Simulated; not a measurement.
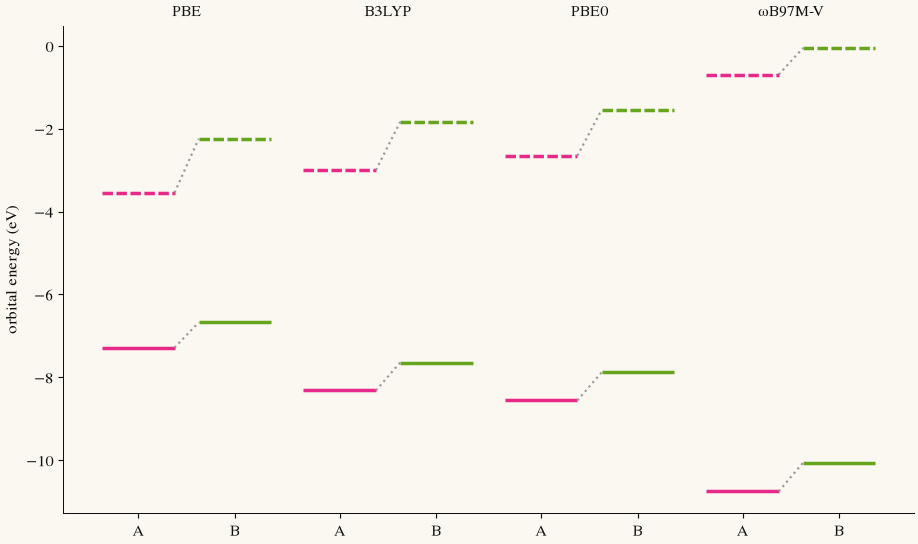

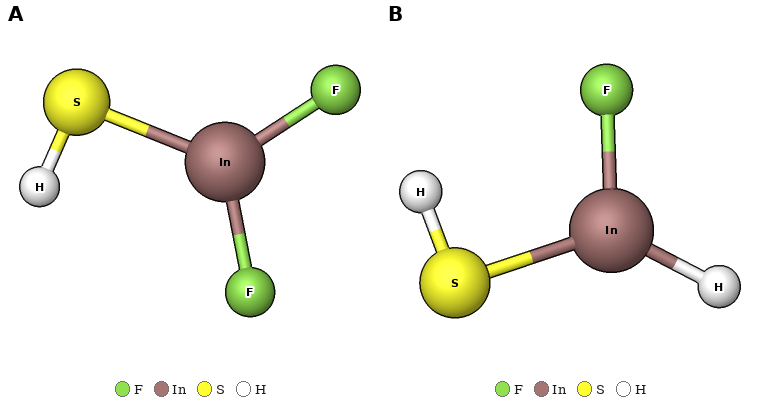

One change: A, InHSF₂ (SMILES [F][In]([F])[SH]), becomes B, InH₂SF (SMILES [F][InH][SH]). F on In is replaced by H. HOMO (solid) and LUMO (dashed) computed in def2-TZVPP at PBE0-D4/def2-TZVP geometries, both minima by their frequencies, gas phase.

### What does the change do to HOMO and LUMO?

PBE: the HOMO rises by 0.61 eV, the LUMO rises by 1.30 eV, and the separation goes from 3.74 to 4.43 eV. B3LYP: the HOMO rises by 0.68 eV, the LUMO rises by 1.16 eV, and the separation goes from 5.32 to 5.81 eV. PBE0: the HOMO rises by 0.67 eV, the LUMO rises by 1.10 eV, and the separation goes from 5.91 to 6.33 eV. ωB97M-V: the HOMO rises by 0.69 eV, the LUMO rises by 0.64 eV, and the separation goes from 10.06 to 10.01 eV.

### Do the functionals agree on the effect?

They agree on the direction for both levels; the HOMO shift lies between 0.61 and 0.69 eV and the LUMO shift between 0.64 and 1.30 eV, while the separations themselves differ by up to 6.3 eV between functionals.

Caveats: core potentials past krypton; spin-orbit coupling is left out, and with In it can shift these values.
